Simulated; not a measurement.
```xyz
28
Lattice="5.9799 0.0000 0.0000 0.0000 12.7519 0.0000 0.0000 0.0000 5.9787" Properties=species:S:1:pos:R:3 pbc="T T T"
Sr    0.0000    6.3759    0.0000
Sr    2.9899    0.0000    0.0000
Sr    0.0000    0.0000    2.9893
Sr    2.9899    6.3759    2.9893
Cl    0.0000   10.5493    0.0000
Cl    2.9899    4.1733    0.0000
Cl    0.0000    2.2026    0.0000
Cl    2.9899    8.5786    0.0000
Cl    0.0000    8.5786    2.9893
Cl    2.9899    2.2026    2.9893
Cl    0.0000    4.1733    2.9893
Cl    2.9899   10.5493    2.9893
O     2.0547    5.0631    5.0559
O     5.0446   11.4391    5.0559
O     0.9353    1.3128    5.0559
O     3.9252    7.6888    5.0559
O     2.0547    7.6888    0.9228
O     5.0446    1.3128    0.9228
O     0.9353   11.4391    0.9228
O     3.9252    5.0631    0.9228
O     0.9353    7.6888    3.9121
O     3.9252    1.3128    3.9121
O     2.0547   11.4391    3.9121
O     5.0446    5.0631    3.9121
O     0.9353    5.0631    2.0666
O     3.9252   11.4391    2.0666
O     2.0547    1.3128    2.0666
O     5.0446    7.6888    2.0666
```

Space group Ccce.

Method: DFT, PBE, plane-wave PAW, default files, scalar-relativistic.

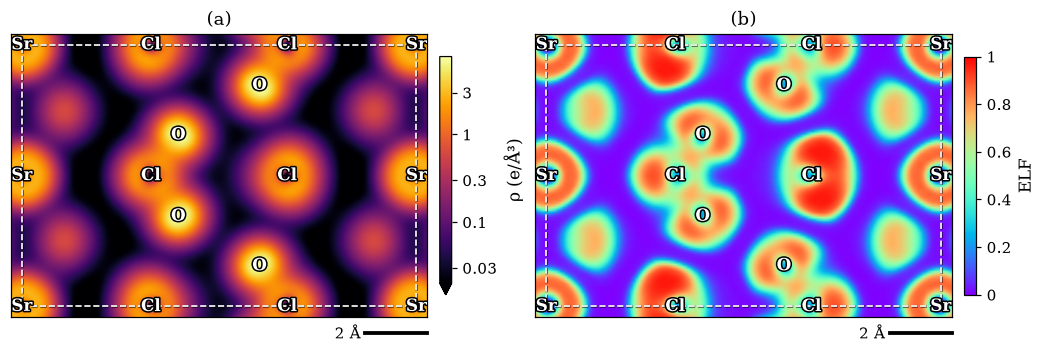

SrCl₂O₄. (a) valence electron density; (b) electron localisation function on the (101) plane of the conventional cell.

**What do the fields say about this system?**

- The plane passes through Sr, Cl and O nuclei.
- Atoms just off the plane (O, 0.8 Å away) can leave unmarked features too.
- Cl–O (1.59 Å): ρ at the midpoint is about 1.8 e/Å³; the ELF peaks at about 0.75 between the atoms: a covalent bond.
- Between the atoms the lowest density in this plane is 0.01 e/Å³.
- The ELF also peaks beside Cl, away from the bonds: lone-pair regions.
- The features right at Sr lie inside the PAW spheres, where the map follows smoothed inner orbitals and isn't to be read closely.

Timing: the run behind this (14 atoms in its input) took 2.8 min on one thread of Arm Neoverse V2, with a peak memory of 0.75 GiB. Command: `dft run input.yaml --threads 1 --pin off --max-ram 3072MiB --backend cpu --events-out ev --progress --plain --runs-dir out`. The host was shared, and the program was a development build.
